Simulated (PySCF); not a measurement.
## Geometry relaxation of C5H7 (charge +1)

The run: geometry relaxation of C5H7, charge +1, SMILES C1=CC[CH+]C1. Method and program: PBE0-D3(BJ)/def2-SVP geometry optimisation, gas phase (PySCF 2.14.0).

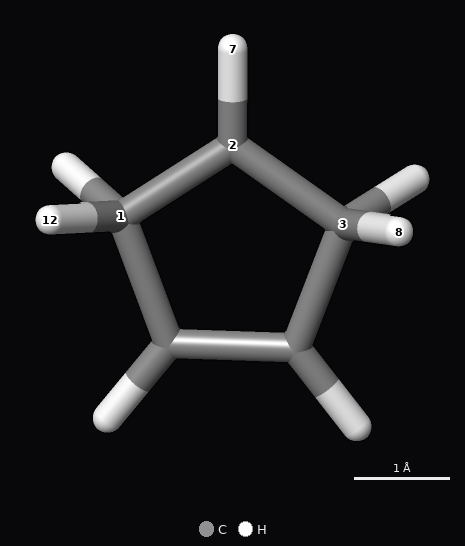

*The input geometry (stick view, seen at a tilt; atoms are numbered from 1 in the order of the input).*

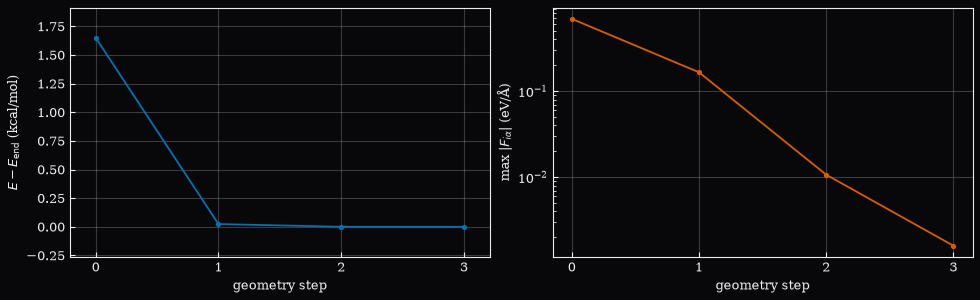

*Progress of the relaxation, step by step (steps are counted from 0).*

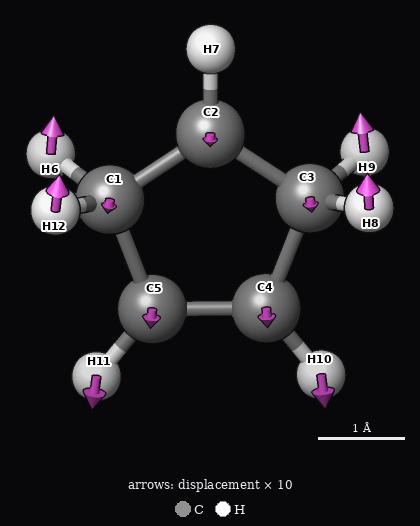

*The starting structure with the displacements as pink arrows, magnified 10 times (ball-and-stick view, seen at a tilt). The two geometries are laid on each other by the best rigid fit.*

The largest moves after the best rigid fit, 0.050 Å, are those of H9 and H12. Largest moves by element: H 0.050 Å, C 0.026 Å. Among the contacts that change: C2–H7 1.078 → 1.097 Å, C4–H10 1.073 → 1.090 Å, C1–H12 1.102 → 1.118 Å, C1–C5 1.488 → 1.495 Å. Among the angles that change: C5–C1–H6 113.7° → 116.8°, C2–C1–H6 112.0° → 109.3°. Over 3 geometry steps the energy falls by 1.65 kcal/mol. Largest force component: 0.69 eV/Å at the start, 0.0016 eV/Å at the end. (Atoms are counted from 1 in the order of the input.)

These pictures come from the run below.

Input file
```
{"job": {"xc": "PBE0", "basis": "def2-SVP", "d3": "d3bj", "grid": 1, "kind": "geom"}, "charge": 1, "multiplicity": 1}
C     -1.103997     0.752774     0.043240
C      0.281508     1.137179    -0.010522
C      1.105619    -0.041355     0.040921
C      0.157823    -1.185218     0.128804
C     -1.101398    -0.732583     0.130300
H     -1.674913     1.145802    -0.813201
H      0.645162     2.149732    -0.079818
H      1.830526    -0.001879     0.869714
H      1.793666    -0.102518    -0.817221
H      0.480585    -2.207726     0.179663
H     -2.001311    -1.315221     0.184785
H     -1.637270     1.243282     0.872942
```

The first line tells a small driver script what to run in PySCF; the rest is the geometry in Å.

Command:
```bash
OMP_NUM_THREADS=1 python <driver script> task.json out
```

Output
```
step   0  E = -194.02462459  max force = 0.013477
step   1  E = -194.02721689  max force = 0.003225
step   2  E = -194.02725483  max force = 0.000208
step   3  E = -194.02725535  max force = 0.000031
optimisation converged
```

Trajectory as extended XYZ (Å, eV, eV/Å), 4 frames, from step=0 to step=3
```
12
Properties=species:S:1:pos:R:3:forces:R:3 step=0 energy=-5279.67896
C    -1.1040    0.7528    0.0432    0.1462  -0.6930   0.0327
C     0.2815    1.1372   -0.0105   -0.1038  -0.2892   0.0180
C     1.1056   -0.0414    0.0409   -0.5593  -0.4437   0.0371
C     0.1578   -1.1852    0.1288   -0.1911   0.3123  -0.0162
C    -1.1014   -0.7326    0.1303    0.3469   0.1165  -0.0147
H    -1.6749    1.1458   -0.8132   -0.1334   0.4003  -0.3883
H     0.6452    2.1497   -0.0798    0.2412   0.6700  -0.0422
H     1.8305   -0.0019    0.8697    0.3751   0.2666   0.3421
H     1.7937   -0.1025   -0.8172    0.3627   0.2279  -0.3898
H     0.4806   -2.2077    0.1797    0.1629  -0.6328   0.0381
H    -2.0013   -1.3152    0.1848   -0.5278  -0.3858   0.0324
H    -1.6373    1.2433    0.8729   -0.1196   0.4509   0.3508
12
Properties=species:S:1:pos:R:3:forces:R:3 step=1 energy=-5279.74950
C    -1.1119    0.7354    0.0445   -0.0673   0.1659  -0.0088
C     0.2764    1.1245   -0.0093   -0.0032  -0.0108   0.0013
C     1.0999   -0.0591    0.0416    0.1570   0.0848  -0.0065
C     0.1515   -1.2071    0.1296    0.0451  -0.1354   0.0060
C    -1.1106   -0.7538    0.1314   -0.1206  -0.0753   0.0068
H    -1.6583    1.1876   -0.8229    0.0405  -0.0200   0.0430
H     0.6471    2.1570   -0.0780   -0.0257  -0.0711   0.0049
H     1.8448    0.0422    0.8725   -0.0469   0.0043  -0.0434
H     1.8077   -0.0569   -0.8270   -0.0447   0.0096   0.0446
H     0.4738   -2.2491    0.1832   -0.0252   0.0517  -0.0025
H    -2.0222   -1.3525    0.1864    0.0522   0.0235  -0.0021
H    -1.6203    1.2874    0.8766    0.0388  -0.0271  -0.0434
12
Properties=species:S:1:pos:R:3:forces:R:3 step=2 energy=-5279.75053
C    -1.1128    0.7370    0.0426   -0.0037   0.0057  -0.0013
C     0.2758    1.1221   -0.0083   -0.0013  -0.0029  -0.0003
C     1.1017   -0.0588    0.0437    0.0064   0.0026   0.0007
C     0.1511   -1.2091    0.1301    0.0001  -0.0006  -0.0004
C    -1.1120   -0.7552    0.1297   -0.0008  -0.0007   0.0005
H    -1.6538    1.1899   -0.8251    0.0039  -0.0005   0.0021
H     0.6462    2.1530   -0.0763   -0.0036  -0.0107   0.0012
H     1.8428    0.0448    0.8749   -0.0032   0.0010  -0.0017
H     1.8071   -0.0539   -0.8242   -0.0026   0.0021   0.0017
H     0.4711   -2.2502    0.1843   -0.0015   0.0030   0.0003
H    -2.0215   -1.3545    0.1835    0.0031   0.0017  -0.0010
H    -1.6181    1.2888    0.8740    0.0032  -0.0007  -0.0017
12
Properties=species:S:1:pos:R:3:forces:R:3 step=3 energy=-5279.75054
C    -1.1128    0.7372    0.0410    0.0002  -0.0011  -0.0011
C     0.2759    1.1216   -0.0076   -0.0006  -0.0016   0.0000
C     1.1018   -0.0591    0.0457   -0.0010  -0.0004   0.0007
C     0.1508   -1.2092    0.1306    0.0001   0.0011  -0.0003
C    -1.1123   -0.7551    0.1280    0.0009   0.0008   0.0004
H    -1.6522    1.1906   -0.8273    0.0004   0.0001  -0.0001
H     0.6465    2.1521   -0.0749    0.0005   0.0009   0.0003
H     1.8418    0.0447    0.8776   -0.0002  -0.0002   0.0003
H     1.8077   -0.0535   -0.8217    0.0004   0.0003  -0.0002
H     0.4703   -2.2503    0.1853   -0.0001  -0.0001   0.0003
H    -2.0218   -1.3543    0.1802   -0.0003   0.0000  -0.0009
H    -1.6183    1.2890    0.8720   -0.0001   0.0002   0.0005
```

Results in brief

- outcome: converged
- total energy: −194.027255 hartree
- point group: C2v
- hardware: 1 CPU thread, shared host
- wall time: 12 s
- peak memory: 0.45 GiB

Hardware used: one thread of Arm Neoverse V2. The machine was shared with other jobs.
